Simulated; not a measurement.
```sh
dft run in.yaml --threads 2 --pin off --events-out ev --progress --plain --max-ram 4352MiB
```

```yaml
crystal:
  periodic: [false, false, false]
  atoms:
    - {symbol: C, position_ang: [-0.359650, 2.224495, -0.103230]}
    - {symbol: C, position_ang: [-0.267492, 0.920868, -0.040304]}
    - {symbol: C, position_ang: [0.327239, -2.218108, 0.101456]}
    - {symbol: Si, position_ang: [0.633254, -0.546073, 0.025816]}
    - {symbol: H, position_ang: [-1.342268, 2.696312, -0.122073]}
    - {symbol: H, position_ang: [0.496284, 2.894397, -0.139831]}
    - {symbol: H, position_ang: [1.140552, -2.930387, 0.131787]}
    - {symbol: H, position_ang: [-0.682407, -2.609662, 0.126160]}
basis:
  gaussian: {orbitals: def2-TZVPP}
hamiltonian: {xc: pbe, dispersion: d4}
```

Describe the molecule in this file.

Formula C3H4Si. This geometry has Cs symmetry. All atoms lie on one plane. Coordination: 2 C trigonal planar; 1 C bent; 1 Si bent.

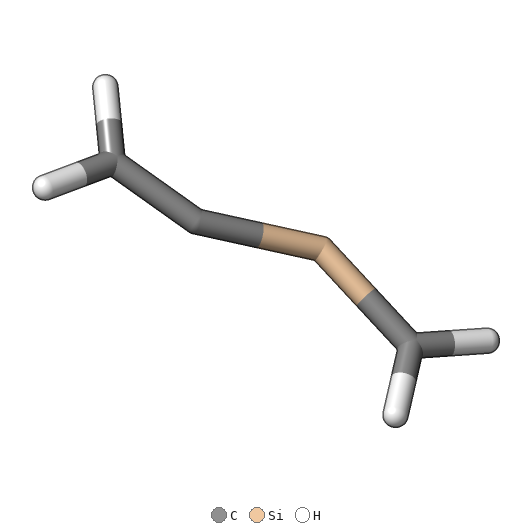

Cost: the PBE-D4/def2-TZVPP run behind this (8 atoms in its input) needed 2 s of wall time on 2 threads of Arm Neoverse V1. The host was shared, and the program was a development build.
